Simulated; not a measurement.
# From LDA to G0W0: WSSe/WSSe (multilayer of trigonal-prismatic sheets)

Aim: the quasiparticle gap of WSSe/WSSe (multilayer of trigonal-prismatic sheets), starting from LDA.

Program: an electronic-structure code. Level of theory: LDA, then G0W0 on it, plane waves, PAW. Results are calculated unless marked as measured.

## Step 1: The starting structure

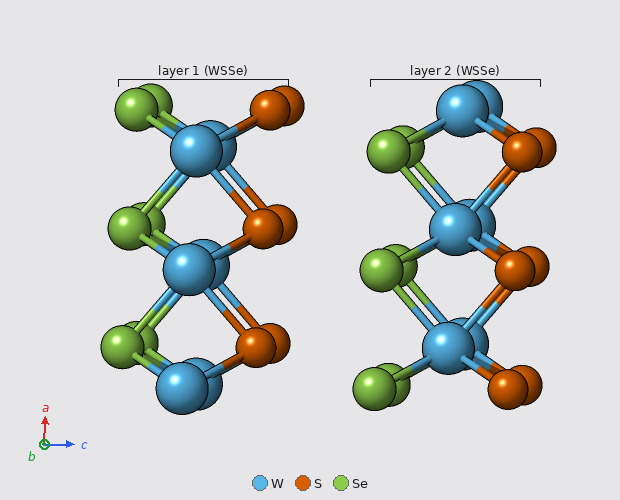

The cell as given, from the side, with the c axis across the page (tungsten blue, sulfur orange, selenium green). 3×2×1 cells are drawn.

The cell holds 6 atoms: 2 W, 2 S and 2 Se. Its edges and angles: a = 3.252 Å, b = 3.252 Å, c = 46.300 Å, α = 90.0°, β = 90.0°, γ = 120.0°. Regions: layer 1 (WSSe), 3 atoms (1 W, 1 S and 1 Se); layer 2 (WSSe), 3 atoms (1 W, 1 S and 1 Se). Vacuum lies along c.

The start is a generated structure, not a measured one. Spin-orbit coupling is left out unless a step names it. The Coulomb interaction is cut off across the vacuum.

## Step 2: Relaxation

Gaps follow bond lengths, so the structure is brought to rest first.

This step: DFT, LDA, plane waves, PAW; PAW set soft_1.

input.yaml reads:

```yaml
crystal:
  lattice:
    - [3.2525, 0.0, 0.0]
    - [-1.62625, 2.8167476258, 0.0]
    - [0.0, 0.0, 46.3]
  atoms:
    - { symbol: W, position: [0.3333333333, 0.6666666667, 0.4320734341] }
    - { symbol: S, position: [0.6666666667, 0.3333333333, 0.467062635] }
    - { symbol: Se, position: [0.6666666667, 0.3333333333, 0.3970842333] }
    - { symbol: W, position: [0.6666666667, 0.3333333333, 0.5679265659] }
    - { symbol: S, position: [0.3333333333, 0.6666666667, 0.6029157667] }
    - { symbol: Se, position: [0.3333333333, 0.6666666667, 0.532937365] }
  periodic: [true, true, false]
kpoints:
  mp_grid: { grid: [9, 9, 1] }
hamiltonian:
  xc: lda
  pseudopotentials: { kind: paw, paw: { folder: soft_1 }, xc_functional: pbe }
scf:
  occupations: { method: fermi_dirac, width: 0.02 }
relax:
  f_tol: 0.01
  max_steps: 100
  cell: {}
```

Started as:

```sh
$ dft run input.yaml --threads 3 --pin off --max-ram 92160MiB --backend cuda --events-out ev --progress --plain --runs-dir out --devices 1 --max-vram 13GiB
```

Numbers of over 12 decimals in the logs are rounded to 6 here.

Log:

```text
GPUs: using 1 of 1 available (devices: 1).
Engine: dft, x86_64-unknown-linux-gnu
Pseudopotentials: kind: paw
Pseudopotential: W, paw, valence charge 14, recommended cutoff 420 eV (normal), soft_1/W.paw
Pseudopotential: S, paw, valence charge 6, recommended cutoff 420 eV (normal), soft_1/S.paw
Pseudopotential: Se, paw, valence charge 16, recommended cutoff 420 eV (normal), soft_1/Se.paw
Functional definition: SPW92
  exchange = slater_x
  correlation = pw_c
device memory: the entry about to start is reckoned to put 4.6 GiB on a device that reports 52.3 GiB free (of which the cap on the GPU budget leaves the run 13.0 GiB)
GPU FFT provider: cuFFT
GPU libraries: cuBLAS 13.8.2, cuFFT 12.4.0, cuSOLVER 12.3.4
Crystal: 6 atoms, lattice volume = 424.176 Å³
Basis set: ecut = 420 eV, 8435 PW (Γ)
Bands: 44, of which v1, the nominal top of the filled ones, is band 36 counted from 1 (35 counted from 0)
Symmetry: 6 space group operations
Space group: P3m1 (ITA 156), of the structure as read, at distance tolerance 7.5e-5 Å
k-points: 12 of 81 (time reversal used)
Non-local potential: W, projectors of the file, l = 0: 3, l = 1: 2, l = 2: 2, l = 3: 1
Non-local potential: S, projectors of the file, l = 0: 2, l = 1: 2, l = 2: 1
Non-local potential: Se, projectors of the file, l = 0: 2, l = 1: 2, l = 2: 3, l = 3: 1
PAW form: soft (Blöchl's): semilocal exchange-correlation on the pseudo side does not see the compensation charge
PAW frozen core: W, regenerated for the run's functional, and the local potential with it (the file was generated under x = pbe(κ = 0.804, μ = 0.219515), c = pbe(β = 0.066725))
PAW frozen core: S, regenerated for the run's functional, and the local potential with it (the file was generated under x = pbe(κ = 0.804, μ = 0.219515), c = pbe(β = 0.066725))
PAW frozen core: Se, regenerated for the run's functional, and the local potential with it (the file was generated under x = pbe(κ = 0.804, μ = 0.219515), c = pbe(β = 0.066725))
PAW one-centre angular grid: W, 590 points (default); XC on 64 Gauss nodes
PAW one-centre angular grid: S, 110 points (default); XC on 64 Gauss nodes
PAW one-centre angular grid: Se, 590 points (default); XC on 64 Gauss nodes
Initial density: superposition of atomic densities (neutral atoms: chi_scale 0, normalization atom)
Initial wavefunctions: pseudopotential atomic-orbital guess
GPU buffer pool allocated for 184320 grid points (all kernels)
GPU transforms: local potential and band sums: pruned to the plane-wave sphere, on 24×24×320
Functional: x = slater, c = lda
SCF iter   1: F=—  HF=-32771.836564 eV  |F-HF|=—  |Δ(HF+E_count)|=         —  Δρ=2.00e-2  dr2=2.36e0  ethr=3.10e-3  ⟨swp⟩=17.5  Hψ=3748  notcnv=0
preconditioner: auto → Resta (q_TF=auto, 2.030 Å⁻¹)  ε∞=2.6  [insulator: Δε(μ)=1.205 eV  Ē_g=8.644 eV  σ=0.020 eV  W_gap=1.00  n_scr=28 (ndim 8)  ℏωp=10.8 eV  f_vac=0.713  D(μ)=0.00/eV (n_scr^D=0)  ε∞_Penn≈2.6  vacuum switching on, ρ_ref=5.4e-3 e/Å³]
SCF iter   2: F=—  HF=-32771.217468 eV  |F-HF|=—  |Δ(HF+E_count)|=   6.19e-1  Δρ=9.25e-3  dr2=9.62e-1  ethr=3.10e-3  ⟨swp⟩=3.9  Hψ=1040  notcnv=0  defer=21
SCF iter   3: F=—  HF=-32771.220769 eV  |F-HF|=—  |Δ(HF+E_count)|=   3.30e-3  Δρ=6.70e-3  dr2=1.62e0  ethr=1.34e-3  ⟨swp⟩=4.3  Hψ=1187  notcnv=0  defer=23
SCF iter   4: F=—  HF=-32771.071579 eV  |F-HF|=—  |Δ(HF+E_count)|=   1.49e-1  Δρ=2.06e-3  dr2=1.66e-2  ethr=1.34e-3  ⟨swp⟩=4.2  Hψ=1201  notcnv=0  defer=24
SCF iter   5: F=—  HF=-32771.074816 eV  |F-HF|=—  |Δ(HF+E_count)|=   3.24e-3  Δρ=1.29e-3  dr2=1.16e-2  ethr=2.31e-5  ⟨swp⟩=4.3  Hψ=1294  notcnv=0  defer=24
SCF iter   6: F=—  HF=-32771.072905 eV  |F-HF|=—  |Δ(HF+E_count)|=   1.91e-3  Δρ=2.68e-4  dr2=6.86e-4  ethr=1.61e-5  ⟨swp⟩=3.6  Hψ=1104  notcnv=0  defer=24
SCF iter   7: F=—  HF=-32771.072822 eV  |F-HF|=—  |Δ(HF+E_count)|=   8.32e-5  Δρ=1.67e-4  dr2=9.70e-4  ethr=9.53e-7  ⟨swp⟩=4.0  Hψ=1283  notcnv=0  defer=24
SCF iter   8: F=—  HF=-32771.072884 eV  |F-HF|=—  |Δ(HF+E_count)|=   6.23e-5  Δρ=6.94e-5  dr2=1.08e-4  ethr=9.53e-7  ⟨swp⟩=2.8  Hψ=711  notcnv=0  defer=24
SCF iter   9: F=—  HF=-32771.072652 eV  |F-HF|=—  |Δ(HF+E_count)|=   2.32e-4  Δρ=1.74e-5  dr2=2.95e-6  ethr=1.50e-7  ⟨swp⟩=3.0  Hψ=788  notcnv=0  defer=24
SCF iter  10: F=—  HF=-32771.073074 eV  |F-HF|=—  |Δ(HF+E_count)|=   4.22e-4  Δρ=9.35e-6  dr2=1.22e-6  ethr=4.09e-9  ⟨swp⟩=3.9  Hψ=1173  notcnv=0  defer=24
SCF iter  11: F=—  HF=-32771.073074 eV  |F-HF|=—  |Δ(HF+E_count)|=   1.03e-7  Δρ=7.16e-6  dr2=6.77e-7  ethr=1.69e-9  ⟨swp⟩=3.0  Hψ=857  notcnv=0  defer=24
SCF iter  12: F=—  HF=-32771.073074 eV  |F-HF|=—  |Δ(HF+E_count)|=   2.75e-9  Δρ=2.92e-6  dr2=1.22e-7  ethr=9.40e-10  ⟨swp⟩=2.7  Hψ=833  notcnv=0  defer=24
SCF iter  13: F=-32771.073074 eV  HF=-32771.073074 eV  |F-HF|=1.59e-8  |Δ(HF+E_count)|=   8.92e-9  Δρ=1.11e-6  dr2=2.33e-8  ethr=1.39e-10  ⟨swp⟩=6.7  Hψ=2167  notcnv=0
SCF 1 converged in 13 iterations: F = -32771.073074 eV  dr2 = 2.33e-8
  greatest PAW one-centre occupation: 1.000 electrons in one spin orbital (limit 2), on the Se atom at site 5 (counted from 0), in its partial waves of l = 2
relax step   1: F+E_penalty+E_count = -32771.07307374 eV  Δ(F+E_penalty+E_count) = +0.000e0 eV  max|allowed force component| = 2.511e0 eV/Å  Δτ_max = 0.0000 Å  P = -8.125 N/m  Ω = 424.176 Å³  fix = [c, alpha, beta]  reactions: c -0.000 N/m  (13 SCF iters, dr2 threshold 1.00e-7 eV, accepted)
[...]
relax step   2: F+E_penalty+E_count = -32771.28576691 eV  Δ(F+E_penalty+E_count) = -2.127e-1 eV  max|allowed force component| = 1.484e0 eV/Å  Δτ_max = 0.1976 Å  P = +5.701 N/m  Ω = 396.115 Å³  energy of the carried Pulay correction = +2.239e-3 eV  fix = [c, alpha, beta]  reactions: c +0.000 N/m  (10 SCF iters, dr2 threshold 6.00e-7 eV, accepted)
[...]
relax step   3: F+E_penalty+E_count = -32771.39433671 eV  Δ(F+E_penalty+E_count) = -1.086e-1 eV  max|allowed force component| = 5.594e-2 eV/Å  Δτ_max = 0.1949 Å  P = -1.105 N/m  Ω = 409.631 Å³  energy of the carried Pulay correction = +1.142e-3 eV  fix = [c, alpha, beta]  reactions: c -0.000 N/m  (10 SCF iters, dr2 threshold 6.00e-7 eV, accepted)
[...]
relax step   4: F+E_penalty+E_count = -32771.40037539 eV  Δ(F+E_penalty+E_count) = -6.039e-3 eV  max|allowed force component| = 1.475e-1 eV/Å  Δτ_max = 0.0998 Å  P = -0.435 N/m  Ω = 407.605 Å³  energy of the carried Pulay correction = +1.304e-3 eV  fix = [c, alpha, beta]  reactions: c -0.000 N/m  (10 SCF iters, dr2 threshold 6.00e-7 eV, accepted)
[...]
relax step   5: F+E_penalty+E_count = -32771.40152502 eV  Δ(F+E_penalty+E_count) = -1.150e-3 eV  max|allowed force component| = 1.063e-2 eV/Å  Δτ_max = 0.0245 Å  P = +0.116 N/m  Ω = 406.784 Å³  energy of the carried Pulay correction = +1.370e-3 eV  fix = [c, alpha, beta]  reactions: c +0.000 N/m  (8 SCF iters, dr2 threshold 6.00e-7 eV, accepted)
[...]
relax step   6: F+E_penalty+E_count = -32771.40158807 eV  Δ(F+E_penalty+E_count) = -6.305e-5 eV  max|allowed force component| = 7.340e-4 eV/Å  Δτ_max = 0.0089 Å  P = -0.001 N/m  Ω = 407.125 Å³  energy of the carried Pulay correction = +1.343e-3 eV  fix = [c, alpha, beta]  reactions: c -0.000 N/m  (8 SCF iters, dr2 threshold 8.84e-9 eV, accepted)
[...]
relax step   7: F+E_penalty+E_count = -32771.40027260 eV  Δ(F+E_penalty+E_count) = +1.315e-3 eV  max|allowed force component| = 9.819e-4 eV/Å  Δτ_max = 0.0000 Å  P = -0.006 N/m  Ω = 407.125 Å³  fix = [c, alpha, beta]  reactions: c -0.000 N/m  stress off target by 5.85e-3 N/m on what of the cell is left free  SCF on the basis re-selected at this cell (its energy is not comparable with the rows above)  (8 SCF iters)
basis re-selected at this cell: Δ(F+E_penalty+E_count) = +1.315e-3 eV, ΔP = -0.004 N/m vs the last step (what re-selecting the basis moved, of the pressure what is left beyond the Pulay correction that the steps carried, after the strain that the cell walked since its last selection, with what the two solves' SCF thresholds leave and, on support functions, any second-order correction that the steps lacked; it is no m [...]
SCF converged after 8 iterations
Free energy (F): -32771.400273 eV
Harris-Foulkes:  -32771.400273 eV  (|F-HF|=2.40e-10)
Internal energy: -32771.400273 eV  (E = F + TS)
E sigma→0 (E₀):  -32771.400273 eV
Fermi energy:    -4.711773 eV
--- Per-component energies (eV) ---
  E_band       = -2306.298304
  E_kinetic    = 1286.588359
  E_local      = -418379.205434  (includes V_loc(G=0)·N_el)
  E_nonlocal   = -668.184345
  E_hartree    = 208506.218543
  E_xc         = -880.981348
  E_vxc        = -814.388770  (∫ρ·V_xc dr)
  E_paw        = -21894.374979  (= ΣΔE_a)
  E_vpaw       = -743.544461  (= ΣTr[D̂ρ^β])
  E_aug_tail   = -0.000420  (compensation charges beyond the density's cutoff)
  E_ewald      = 199253.231737
  E_core_change = 5.307614  (= ΣΔE_core)
  E_smearing   = -0.000000  (= −TS)
  E_closure    = -0.000000  (closes the sum)
  Σ components = -32771.400273   (vs F -32771.400273, Δ=0.00e0)
--- Forces (eV/Å), atoms counted from 1 ---
  atom   1  W      0.00000000     0.00000000    -0.00072985
  atom   2  S      0.00000000    -0.00000000     0.00086070
  atom   3  Se    -0.00000000    -0.00000000    -0.00018446
  atom   4  W      0.00000000    -0.00000000    -0.00070374
  atom   5  S     -0.00000000     0.00000000     0.00055426
  atom   6  Se     0.00000000     0.00000000    -0.00052438
  max |Σ_I F_I| component: 7.27e-4 eV/Å
--- 2D stress c σ (N/m, compression-positive) ---
       -0.005852       0.000000      -0.000000
        0.000000      -0.005852       0.000000
       -0.000000       0.000000      -0.000000
  P = ½ c Tr σ = -0.0059 N/m
--- Band table (eV; the first three rows and the last of 12) ---
  k-point 0: bands = [... 32 lower, -6.5850, -6.5850, -5.9524, -5.2507, -2.9025, -2.9025, -2.5993 (-2.5993°), -2.5993 (-2.5993°), ... 4 higher]
  k-point 1: bands = [... 32 lower, -6.8498, -6.6952, -5.9602, -5.4786, -3.2866, -3.0348, -2.8983, -2.5861, ... 4 higher]
  k-point 2: bands = [... 32 lower, -7.0091, -6.9796, -6.5741, -6.0572, -3.8936, -3.2729, -3.2395, -2.6696, ... 4 higher]
  k-point 11: bands = [... 32 lower, -8.2182, -7.7002, -5.9967, -5.3876, -4.1001, -3.4912, -3.0774, -2.1639, ... 4 higher]
  ° read free of the cell's end (the report's vacuum.weakly_bound_levels)
--- Relaxed structure (6 steps of the walk, 6 accepted, 1 SCFs on fresh bases) ---
  F+E_penalty+E_count = -32771.40027260 eV   max|allowed force component| = 9.819e-4 eV/Å   (the final SCF, on the basis selected at the relaxed cell)
  cell:  # Å, volume = 407.1252 Å³
    - [3.186458, 0.0, 0]
    - [-1.593229, 2.759554, 0]
    - [0, 0, 46.3]
  atoms:
    - { symbol: W, position: [0.333333, 0.666667, 0.433895] }
    - { symbol: S, position: [0.666667, 0.333333, 0.466930] }
    - { symbol: Se, position: [0.666667, 0.333333, 0.397226] }
    - { symbol: W, position: [0.666667, 0.333333, 0.568574] }
    - { symbol: S, position: [0.333333, 0.666667, 0.601540] }
    - { symbol: Se, position: [0.333333, 0.666667, 0.531835] }
```

Wall time 20 s (1 × NVIDIA H100 80GB HBM3 (shared by 6 runs) with 3 threads of AMD EPYC 7R13 (Zen 3), shared host); peak memory 1 GiB; 33 s of CPU time.

Step by step:

```csv
step,energy less that of the first step (eV),largest force component (eV/Å),volume (Å³)
1,0.0000,2.5106,424.18
2,-0.2127,1.4838,396.11
3,-0.3213,0.0559,409.63
4,-0.3273,0.1475,407.60
5,-0.3285,0.0106,406.78
6,-0.3285,0.0007,407.13
7*,-0.3272,0.0010,407.13
```

Relaxation steps marked * repeat the geometry before them on a plane-wave basis chosen anew for their cell, so energy and pressure can jump there.

Forces are held to the 6 operations that the run works with; a distortion that breaks them can't arise in this run.

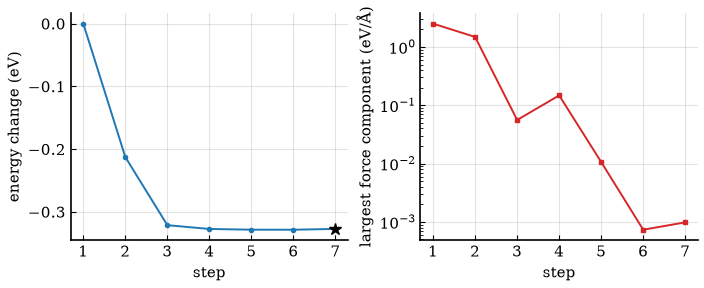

Energy and largest force along the relaxation. Stars mark steps on a basis chosen anew.

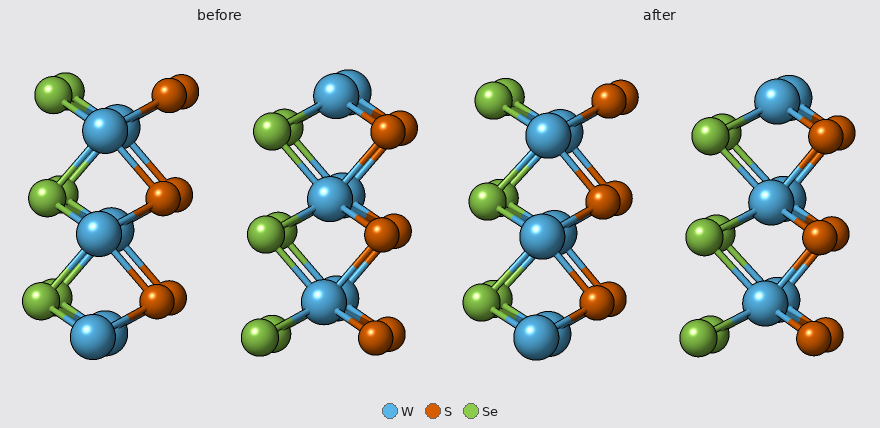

The structure before and after the relaxation, drawn at the same scale.

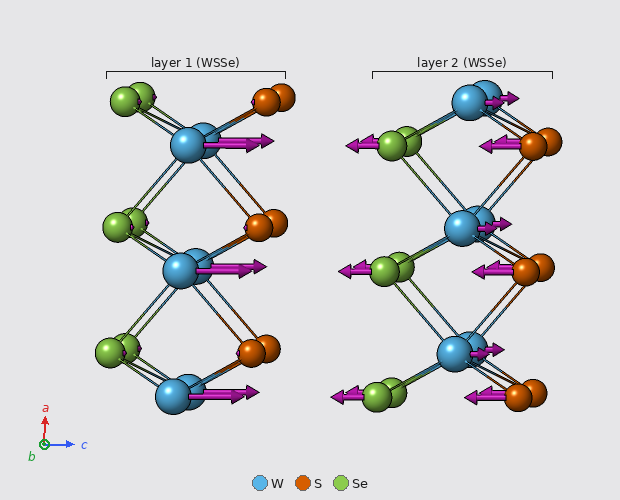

Displacements in the relaxation, exaggerated, measured against the changing cell; the longest in the cell stands for 0.08 Å. 3×2×1 cells are drawn.

```csv
cell as run,before,after,change
a (Å),3.252,3.186,-2.0 %
b (Å),3.252,3.186,-2.0 %
```

The atoms that moved most (Å, along periodic axes as changes of fractional coordinates times the final cell, across vacuum about the mean position):

```csv
atom,dx,dy,dz,length
W1,0.000,0.000,0.084,0.084
S5,0.000,0.000,-0.064,0.064
Se6,0.000,0.000,-0.051,0.051
W4,0.000,0.000,0.030,0.030
Se3,0.000,0.000,0.007,0.007
S2,0.000,0.000,-0.006,0.006
```

The relaxed structure:

```xyz
6
Lattice="3.1865 0.0000 0.0000 -1.5932 2.7596 0.0000 0.0000 0.0000 46.3000" Properties=species:S:1:pos:R:3
W     0.0000    1.8397   20.0894
S     1.5932    0.9199   21.6189
Se    1.5932    0.9199   18.3916
W     1.5932    0.9199   26.3250
S     0.0000    1.8397   27.8513
Se    0.0000    1.8397   24.6239
```

[end of part 1 of 3]

[Paths, hosts, dates, memory and timing lines, banners, echoed tables and standing remarks are left out of the program output.]

[Logs are printed without paths, hosts, clocks, repeated set-up lines and the standing remarks that a program may print on its own settings, such as how far it seeks lower states.]

[Runs of the session that timed out or met a known fault of the program may be left out.]

[Cells called generated may have been cut or substituted from an entry of the Crystallography Open Database or the Materials Project.]

[Hosts, paths, dates, database ids (printed as entryN), source tags and the programs' standing remarks are cut or masked in the printed files.]
